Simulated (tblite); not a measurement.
## Geometry relaxation of Si2NHF6

Si2NHF6, computed with GFN2-xTB geometry optimisation, gas phase (tblite 0.8.0).

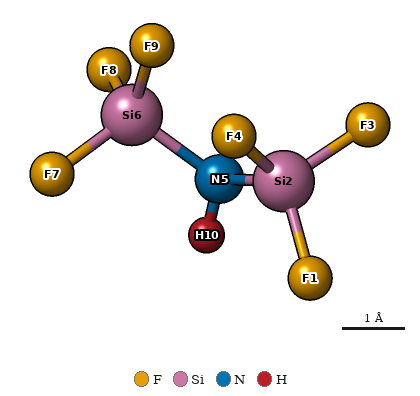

Fig. 1: The starting structure (ball-and-stick view, seen at a tilt; atoms are numbered from 1 in the order of the input). Bond lengths as drawn: F–Si 1.67 to 1.70 Å, H–N 1.02 Å and N–Si 1.78 to 1.79 Å.

The input
```
{"job": {"kind": "relax", "xc": "GFN2-xTB", "basis": "xTB"}, "charge": 0, "multiplicity": 1}
F      2.696550    -0.749942     0.502245
Si     1.431570     0.328920     0.197771
F      1.977453     1.676462    -0.675197
F      0.763207     0.834186     1.646858
N      0.150583    -0.408759    -0.808577
Si    -1.465928    -0.120528    -0.115281
F     -1.897259    -1.452610     0.840387
F     -2.552124     0.058367    -1.385409
F     -1.423539     1.244679     0.882085
H      0.326105    -1.371317    -1.080220
```

The first line tells a small driver script what to run in tblite; the rest is the geometry in Å.

Run as:
```bash
OMP_NUM_THREADS=1 python <driver script> task.json out
```

What the program printed
```
step      E/eV     max force
  0    -970.03954    3.233
  1    -970.75025    2.387
  2    -971.13149    3.066
  3    -971.41899    0.731
  4    -971.45130    0.539
  5    -971.47147    0.478
  6    -971.49310    0.422
  7    -971.54049    0.415
  8    -971.57155    0.338
  9    -971.58240    0.294
 10    -971.59316    0.393
 11    -971.60576    0.488
 12    -971.61919    0.485
 13    -971.63323    0.331
 14    -971.64341    0.192
 15    -971.64931    0.165
 16    -971.65323    0.161
 17    -971.65657    0.173
 18    -971.65979    0.130
 19    -971.66273    0.287
 20    -971.66471    0.077
 21    -971.66543    0.052
 22    -971.66567    0.047
 23    -971.66642    0.048
 24    -971.66707    0.042
 25    -971.66749    0.032
 26    -971.66764    0.028
 27    -971.66772    0.024
 28    -971.66783    0.024
 29    -971.66796    0.019
 30    -971.66805    0.021
 31    -971.66811    0.023
 32    -971.66818    0.022
 33    -971.66828    0.024
 34    -971.66844    0.026
 35    -971.66859    0.034
 36    -971.66869    0.038
 37    -971.66879    0.039
 38    -971.66897    0.037
 39    -971.66934    0.046
 40    -971.67000    0.065
 41    -971.67073    0.071
 42    -971.67125    0.066
 43    -971.67163    0.053
 44    -971.67203    0.058
 45    -971.67277    0.079
 46    -971.67406    0.103
 47    -971.67563    0.151
 48    -971.67676    0.100
 49    -971.67807    0.185
 50    -971.67932    0.098
 51    -971.68013    0.093
 52    -971.68195    0.172
 53    -971.68365    0.101
 54    -971.68484    0.130
 55    -971.68551    0.162
 56    -971.68633    0.070
 57    -971.68657    0.080
 58    -971.68693    0.065
 59    -971.68751    0.062
 60    -971.68895    0.063
 61    -971.68965    0.138
 62    -971.69040    0.180
 63    -971.69153    0.150
 64    -971.69177    0.078
 65    -971.69203    0.040
 66    -971.69214    0.027
 67    -971.69226    0.022
 68    -971.69236    0.028
 69    -971.69252    0.043
 70    -971.69272    0.039
 71    -971.69282    0.027
 72    -971.69286    0.013
 73    -971.69287    0.012
 74    -971.69289    0.014
 75    -971.69294    0.021
 76    -971.69302    0.027
 77    -971.69314    0.042
 78    -971.69328    0.048
 79    -971.69341    0.035
 80    -971.69350    0.032
 81    -971.69358    0.025
 82    -971.69368    0.054
 83    -971.69388    0.081
 84    -971.69428    0.115
 85    -971.69494    0.117
 86    -971.69576    0.082
 87    -971.69480    0.224
 88    -971.69653    0.107
 89    -971.69693    0.052
 90    -971.69720    0.054
 91    -971.69743    0.057
 92    -971.69775    0.031
 93    -971.69787    0.027
 94    -971.69792    0.015
 95    -971.69795    0.019
 96    -971.69797    0.018
 97    -971.69801    0.012
 98    -971.69803    0.014
 99    -971.69804    0.010
100    -971.69804    0.009
101    -971.69805    0.005
```

Trajectory as extended XYZ (Å, eV, eV/Å), 21 of the 27 frames kept, from step=0 to step=101
```
10
Properties=species:S:1:pos:R:3:forces:R:3 step=0 energy=-970.03954
F     2.6965   -0.7499    0.5022   -2.0680   1.8700  -0.4690
Si    1.4316    0.3289    0.1978    0.3890   0.4910  -0.1640
F     1.9775    1.6765   -0.6752   -0.7990  -2.3100   1.6730
F     0.7632    0.8342    1.6469    1.8590  -0.8060  -2.0830
N     0.1506   -0.4088   -0.8086   -0.1990   0.7770   2.2480
Si   -1.4659   -0.1205   -0.1153   -0.5000   0.0760   0.2240
F    -1.8973   -1.4526    0.8404    0.4880   2.2250  -1.5240
F    -2.5521    0.0584   -1.3854    1.6650  -0.2600   2.2010
F    -1.4235    1.2447    0.8821   -0.7710  -2.4060  -2.0180
H     0.3261   -1.3713   -1.0802   -0.0630   0.3420  -0.0870
10
Properties=species:S:1:pos:R:3:forces:R:3 step=4 energy=-971.45130
F     2.6092   -0.6661    0.4802    0.0090   0.0430  -0.0890
Si    1.4184    0.3250    0.1755   -0.0160   0.0540  -0.0420
F     1.9531    1.5879   -0.6050    0.0800  -0.0470   0.0910
F     0.8630    0.8061    1.5691    0.4970   0.1120   0.1760
N     0.1416   -0.4022   -0.6959    0.0180  -0.2300   0.1890
Si   -1.4464   -0.1319   -0.1205    0.0360  -0.0460   0.0250
F    -1.8875   -1.3578    0.7769   -0.2230   0.0120  -0.0040
F    -2.4862    0.0482   -1.2915    0.0110  -0.0090   0.0440
F    -1.4760    1.1493    0.7941   -0.4210  -0.0280  -0.2120
H     0.3174   -1.3191   -1.0784    0.0090   0.1380  -0.1780
10
Properties=species:S:1:pos:R:3:forces:R:3 step=12 energy=-971.61919
F     2.6641   -0.6862    0.4060   -0.0920   0.0970  -0.1060
Si    1.4628    0.3262    0.2108   -0.1290  -0.0330  -0.1360
F     1.9888    1.5859   -0.5938   -0.0490  -0.2290   0.0750
F     1.1013    0.8740    1.6437    0.0460  -0.0420  -0.0600
N     0.1342   -0.4498   -0.5548   -0.0180  -0.0390   0.1000
Si   -1.5034   -0.1748   -0.1064    0.2290   0.0430  -0.0210
F    -2.0311   -1.3723    0.7881   -0.0520   0.1540  -0.1320
F    -2.4836    0.0097   -1.3351    0.1640  -0.1590   0.0820
F    -1.6638    1.1615    0.7173    0.0100  -0.1900  -0.0600
H     0.3373   -1.2348   -1.1710   -0.1080   0.3970   0.2560
10
Properties=species:S:1:pos:R:3:forces:R:3 step=16 energy=-971.65323
F     2.6911   -0.6973    0.3433   -0.0580   0.0050  -0.0450
Si    1.4830    0.3150    0.2306    0.0030   0.0860   0.0760
F     1.9945    1.5568   -0.5976    0.0460   0.0220  -0.1130
F     1.1979    0.8970    1.6628   -0.0300  -0.0600   0.0970
N     0.1235   -0.4463   -0.4626    0.0340  -0.0110  -0.0500
Si   -1.5232   -0.1890   -0.1012   -0.0190   0.0580   0.0640
F    -2.1128   -1.3631    0.7762   -0.0300  -0.0030  -0.0230
F    -2.4521   -0.0525   -1.3711    0.1030  -0.1110  -0.0530
F    -1.7275    1.1499    0.6945   -0.0130   0.0810   0.1040
H     0.3323   -1.1311   -1.1703   -0.0370  -0.0670  -0.0550
10
Properties=species:S:1:pos:R:3:forces:R:3 step=20 energy=-971.66471
F     2.6835   -0.6971    0.3094    0.0180  -0.0130   0.0250
Si    1.4849    0.3291    0.2443    0.0010  -0.0120  -0.0650
F     2.0042    1.5438   -0.6223   -0.0140   0.0240   0.0220
F     1.2194    0.8880    1.6904   -0.0010  -0.0330  -0.0210
N     0.1241   -0.4418   -0.4383   -0.0420   0.0640  -0.0010
Si   -1.5241   -0.1786   -0.0861   -0.0190  -0.0120   0.0040
F    -2.1474   -1.3551    0.7634    0.0010   0.0030   0.0520
F    -2.4085   -0.1053   -1.3931    0.0620   0.0080  -0.0290
F    -1.7481    1.1584    0.7118   -0.0100  -0.0080   0.0050
H     0.3186   -1.1020   -1.1749    0.0050  -0.0230   0.0080
10
Properties=species:S:1:pos:R:3:forces:R:3 step=24 energy=-971.66707
F     2.6825   -0.6975    0.3185   -0.0170   0.0130  -0.0150
Si    1.4834    0.3281    0.2328    0.0250   0.0090   0.0200
F     2.0016    1.5526   -0.6198    0.0010   0.0060   0.0110
F     1.2062    0.8750    1.6816    0.0090  -0.0110  -0.0020
N     0.1193   -0.4303   -0.4531    0.0290  -0.0240  -0.0170
Si   -1.5254   -0.1780   -0.0824   -0.0080  -0.0020  -0.0200
F    -2.1407   -1.3530    0.7761   -0.0010   0.0280   0.0100
F    -2.3943   -0.1018   -1.4001    0.0200  -0.0050   0.0150
F    -1.7424    1.1575    0.7194   -0.0310  -0.0090  -0.0020
H     0.3164   -1.1131   -1.1685   -0.0270  -0.0060   0.0000
10
Properties=species:S:1:pos:R:3:forces:R:3 step=32 energy=-971.66818
F     2.6864   -0.6996    0.3058   -0.0040   0.0120  -0.0150
Si    1.4886    0.3280    0.2328   -0.0060  -0.0040   0.0040
F     2.0007    1.5593   -0.6140   -0.0020  -0.0050   0.0120
F     1.2187    0.8672    1.6858    0.0040  -0.0100   0.0000
N     0.1212   -0.4299   -0.4482   -0.0050  -0.0110  -0.0030
Si   -1.5249   -0.1775   -0.0823   -0.0130   0.0090   0.0030
F    -2.1475   -1.3403    0.7870    0.0070  -0.0010  -0.0030
F    -2.3783   -0.1121   -1.4105    0.0030  -0.0100   0.0090
F    -1.7654    1.1555    0.7165    0.0000   0.0200  -0.0100
H     0.3073   -1.1110   -1.1683    0.0160  -0.0010   0.0030
10
Properties=species:S:1:pos:R:3:forces:R:3 step=36 energy=-971.66869
F     2.6913   -0.6987    0.2882   -0.0070   0.0020  -0.0040
Si    1.4881    0.3234    0.2342    0.0060   0.0130   0.0040
F     1.9955    1.5639   -0.6014   -0.0010   0.0110  -0.0060
F     1.2216    0.8569    1.6898    0.0030  -0.0190   0.0170
N     0.1201   -0.4331   -0.4456    0.0040   0.0110   0.0010
Si   -1.5258   -0.1708   -0.0830    0.0000  -0.0160  -0.0020
F    -2.1416   -1.3311    0.7943   -0.0100  -0.0040   0.0060
F    -2.3741   -0.1219   -1.4151   -0.0030   0.0000   0.0100
F    -1.7779    1.1653    0.7079    0.0210   0.0000  -0.0320
H     0.3092   -1.1145   -1.1649   -0.0120   0.0010   0.0060
10
Properties=species:S:1:pos:R:3:forces:R:3 step=40 energy=-971.67000
F     2.6998   -0.6945    0.2349    0.0110  -0.0100   0.0260
Si    1.4915    0.3224    0.2432   -0.0120   0.0000  -0.0230
F     1.9836    1.5800   -0.5758   -0.0200   0.0240   0.0120
F     1.2453    0.8189    1.7161    0.0120  -0.0240  -0.0120
N     0.1197   -0.4347   -0.4287   -0.0050   0.0260  -0.0060
Si   -1.5288   -0.1675   -0.0834    0.0290  -0.0040   0.0200
F    -2.1458   -1.3107    0.8145   -0.0170  -0.0020   0.0230
F    -2.3623   -0.1543   -1.4237   -0.0420  -0.0090  -0.0480
F    -1.8016    1.1908    0.6614    0.0360  -0.0010  -0.0050
H     0.3053   -1.1109   -1.1540    0.0080   0.0000   0.0120
10
Properties=species:S:1:pos:R:3:forces:R:3 step=48 energy=-971.67676
F     2.7163   -0.6631    0.1372    0.0090   0.0190  -0.0510
Si    1.4837    0.3196    0.2422    0.0020  -0.0550   0.0370
F     1.8990    1.6761   -0.4493   -0.0210  -0.0180  -0.0070
F     1.2827    0.6492    1.7676   -0.0230   0.0360   0.0460
N     0.1207   -0.4311   -0.4558   -0.0060   0.0680   0.0260
Si   -1.5264   -0.1485   -0.1161   -0.0020  -0.0020  -0.0050
F    -2.1276   -1.2042    0.8929   -0.0250  -0.0070   0.0200
F    -2.4000   -0.2584   -1.4293    0.0650   0.0160   0.0470
F    -1.7593    1.2689    0.5261   -0.0070   0.0030  -0.0320
H     0.3174   -1.1690   -1.1107    0.0070  -0.0600  -0.0800
10
Properties=species:S:1:pos:R:3:forces:R:3 step=52 energy=-971.68195
F     2.7346   -0.6293   -0.0110   -0.0420   0.0630   0.0210
Si    1.4901    0.3066    0.2669    0.0560   0.0690   0.0280
F     1.8350    1.7268   -0.3391   -0.0580  -0.1430   0.0770
F     1.3637    0.5166    1.8259    0.0010  -0.0050  -0.1210
N     0.1188   -0.4308   -0.4281    0.0190  -0.0230  -0.0380
Si   -1.5322   -0.1327   -0.1258   -0.0600  -0.0090   0.0430
F    -2.1447   -1.1064    0.9598    0.0220   0.0700  -0.0340
F    -2.3724   -0.3713   -1.4439    0.0490   0.0230   0.0530
F    -1.8016    1.3341    0.3822    0.0280  -0.0730  -0.0330
H     0.3153   -1.1742   -1.0821   -0.0150   0.0280   0.0050
10
Properties=species:S:1:pos:R:3:forces:R:3 step=56 energy=-971.68633
F     2.7424   -0.5805   -0.1035    0.0470   0.0090   0.0060
Si    1.4833    0.2935    0.2759   -0.0170   0.0340  -0.0040
F     1.7501    1.7696   -0.2123   -0.0130  -0.0260  -0.0040
F     1.4026    0.3888    1.8473   -0.0160  -0.0180  -0.0070
N     0.1228   -0.4315   -0.4518    0.0010  -0.0680   0.0160
Si   -1.5243   -0.1197   -0.1431    0.0060   0.0080   0.0460
F    -2.1328   -0.9964    1.0225    0.0170   0.0210  -0.0060
F    -2.3748   -0.4496   -1.4306   -0.0140  -0.0120  -0.0380
F    -1.7832    1.3800    0.2573    0.0140   0.0040  -0.0030
H     0.3205   -1.2148   -1.0570   -0.0250   0.0480  -0.0060
10
Properties=species:S:1:pos:R:3:forces:R:3 step=64 energy=-971.69177
F     2.7725   -0.4517   -0.2547   -0.0080   0.0250   0.0240
Si    1.4762    0.2623    0.2982    0.0150   0.0630  -0.0330
F     1.5908    1.8071   -0.0041    0.0020  -0.0760  -0.0180
F     1.4844    0.1661    1.8715    0.0000  -0.0320   0.0280
N     0.1241   -0.4778   -0.4287   -0.0020   0.0160  -0.0090
Si   -1.5155   -0.0961   -0.1645   -0.0110  -0.0180   0.0510
F    -2.1282   -0.7824    1.1202    0.0120   0.0240  -0.0340
F    -2.3602   -0.5974   -1.4013   -0.0050   0.0120   0.0160
F    -1.7492    1.4489    0.0290   -0.0140  -0.0150  -0.0170
H     0.3117   -1.2396   -1.0610    0.0120   0.0020  -0.0090
10
Properties=species:S:1:pos:R:3:forces:R:3 step=68 energy=-971.69236
F     2.7759   -0.4376   -0.2561    0.0100   0.0060   0.0060
Si    1.4742    0.2624    0.3001    0.0080  -0.0060  -0.0110
F     1.5824    1.8068    0.0017   -0.0020  -0.0200  -0.0110
F     1.4887    0.1477    1.8726   -0.0080  -0.0110   0.0120
N     0.1242   -0.4824   -0.4265    0.0030   0.0180  -0.0030
Si   -1.5144   -0.0974   -0.1614   -0.0020  -0.0140  -0.0200
F    -2.1296   -0.7715    1.1267    0.0020   0.0110   0.0040
F    -2.3620   -0.6004   -1.3954   -0.0080  -0.0050   0.0110
F    -1.7439    1.4504    0.0088   -0.0210   0.0160   0.0100
H     0.3111   -1.2385   -1.0658    0.0170   0.0050   0.0000
10
Properties=species:S:1:pos:R:3:forces:R:3 step=72 energy=-971.69286
F     2.7837   -0.4291   -0.2539    0.0010  -0.0060   0.0060
Si    1.4750    0.2585    0.3007   -0.0050   0.0050   0.0070
F     1.5751    1.8031    0.0031    0.0070  -0.0020   0.0050
F     1.4823    0.1316    1.8728    0.0020   0.0010  -0.0070
N     0.1259   -0.4806   -0.4333   -0.0010   0.0030  -0.0040
Si   -1.5126   -0.0952   -0.1642   -0.0030   0.0000   0.0030
F    -2.1232   -0.7574    1.1327    0.0110  -0.0010  -0.0050
F    -2.3684   -0.6034   -1.3901    0.0000  -0.0110   0.0040
F    -1.7480    1.4524    0.0037   -0.0020   0.0040  -0.0040
H     0.3168   -1.2406   -1.0669   -0.0100   0.0070  -0.0050
10
Properties=species:S:1:pos:R:3:forces:R:3 step=80 energy=-971.69350
F     2.7920   -0.4212   -0.2505   -0.0310  -0.0050  -0.0060
Si    1.4754    0.2518    0.3043    0.0120   0.0080  -0.0010
F     1.5706    1.8019    0.0339    0.0060  -0.0060   0.0080
F     1.4864    0.0963    1.8741   -0.0140   0.0020  -0.0090
N     0.1252   -0.4675   -0.4480    0.0000  -0.0030   0.0060
Si   -1.5130   -0.0874   -0.1686   -0.0050  -0.0100   0.0040
F    -2.0963   -0.7276    1.1519    0.0010   0.0160  -0.0070
F    -2.3758   -0.6392   -1.3709    0.0060   0.0000   0.0140
F    -1.7641    1.4616   -0.0392    0.0000  -0.0110   0.0000
H     0.3063   -1.2293   -1.0822    0.0230   0.0090  -0.0080
10
Properties=species:S:1:pos:R:3:forces:R:3 step=84 energy=-971.69428
F     2.7883   -0.4116   -0.2758    0.0170  -0.0190  -0.0090
Si    1.4788    0.2427    0.3128   -0.0560   0.0430   0.0900
F     1.5587    1.8005    0.0857    0.0220   0.0070  -0.0040
F     1.5005    0.0564    1.8809   -0.0040  -0.0110  -0.0750
N     0.1256   -0.4630   -0.4457    0.0130  -0.0350  -0.0390
Si   -1.5131   -0.0825   -0.1725   -0.0400  -0.0010   0.0040
F    -2.0815   -0.6776    1.1752    0.0060   0.0290  -0.0110
F    -2.3788   -0.6910   -1.3461    0.0290   0.0180   0.0290
F    -1.7817    1.4689   -0.1048    0.0080  -0.0520   0.0020
H     0.3099   -1.2034   -1.1050    0.0050   0.0210   0.0130
10
Properties=species:S:1:pos:R:3:forces:R:3 step=88 energy=-971.69653
F     2.7795   -0.3980   -0.2865    0.0200   0.0060  -0.0020
Si    1.4697    0.2331    0.3295    0.0070  -0.0340  -0.1010
F     1.5535    1.7990    0.1766    0.0090   0.0230   0.0130
F     1.4910   -0.0430    1.8800   -0.0160  -0.0020   0.0690
N     0.1290   -0.4419   -0.4782   -0.0320   0.0300   0.0510
Si   -1.5091   -0.0754   -0.1789    0.0620  -0.0370   0.0030
F    -2.0241   -0.5601    1.2307    0.0020  -0.0040   0.0340
F    -2.3878   -0.7930   -1.2742   -0.0440  -0.0330  -0.0560
F    -1.8167    1.4678   -0.2253   -0.0030   0.0500  -0.0020
H     0.3217   -1.1491   -1.1690   -0.0050   0.0000  -0.0090
10
Properties=species:S:1:pos:R:3:forces:R:3 step=92 energy=-971.69775
F     2.7836   -0.3921   -0.2931    0.0020   0.0080  -0.0030
Si    1.4717    0.2217    0.3355    0.0030   0.0080   0.0220
F     1.5566    1.7927    0.2306    0.0120  -0.0110   0.0050
F     1.4847   -0.0952    1.8805   -0.0050   0.0080  -0.0150
N     0.1276   -0.4293   -0.4846    0.0060  -0.0230  -0.0210
Si   -1.5108   -0.0729   -0.1816   -0.0220  -0.0070   0.0000
F    -1.9849   -0.4923    1.2634   -0.0020   0.0070  -0.0200
F    -2.3937   -0.8536   -1.2334    0.0120   0.0080   0.0220
F    -1.8494    1.4620   -0.3025    0.0030  -0.0100   0.0030
H     0.3212   -1.1016   -1.2101   -0.0090   0.0110   0.0070
10
Properties=species:S:1:pos:R:3:forces:R:3 step=100 energy=-971.69804
F     2.7841   -0.3874   -0.2945    0.0030  -0.0010   0.0000
Si    1.4704    0.2149    0.3414    0.0020   0.0030  -0.0030
F     1.5649    1.7868    0.2615    0.0010  -0.0020   0.0030
F     1.4737   -0.1242    1.8812   -0.0030   0.0010  -0.0040
N     0.1283   -0.4239   -0.4923    0.0030   0.0000  -0.0020
Si   -1.5101   -0.0720   -0.1830   -0.0040  -0.0070   0.0020
F    -1.9626   -0.4495    1.2794   -0.0040   0.0010  -0.0010
F    -2.3981   -0.8919   -1.1991    0.0030   0.0000   0.0030
F    -1.8665    1.4549   -0.3476    0.0000   0.0050   0.0010
H     0.3225   -1.0681   -1.2423   -0.0010   0.0000   0.0020
10
Properties=species:S:1:pos:R:3:forces:R:3 step=101 energy=-971.69805
F     2.7841   -0.3873   -0.2947    0.0030   0.0000   0.0000
Si    1.4703    0.2151    0.3411    0.0040   0.0030  -0.0010
F     1.5645    1.7870    0.2615    0.0010  -0.0020   0.0020
F     1.4732   -0.1241    1.8809   -0.0020   0.0010  -0.0030
N     0.1284   -0.4240   -0.4924    0.0000  -0.0010  -0.0030
Si   -1.5100   -0.0722   -0.1828    0.0000  -0.0040   0.0040
F    -1.9630   -0.4498    1.2794   -0.0030   0.0010  -0.0030
F    -2.3978   -0.8912   -1.1996   -0.0010  -0.0030   0.0010
F    -1.8656    1.4550   -0.3470   -0.0010   0.0050   0.0010
H     0.3225   -1.0690   -1.2417   -0.0010   0.0000   0.0010
```

Key numbers

| quantity | value |
| --- | --- |
| outcome | converged |
| total energy | −971.6980 eV |
| hardware | 1 CPU thread, shared host |
| wall time | 4 s |
| peak memory | 0.18 GiB |

Hardware: one thread of Intel Xeon Platinum 8259CL. The machine was shared with other jobs.
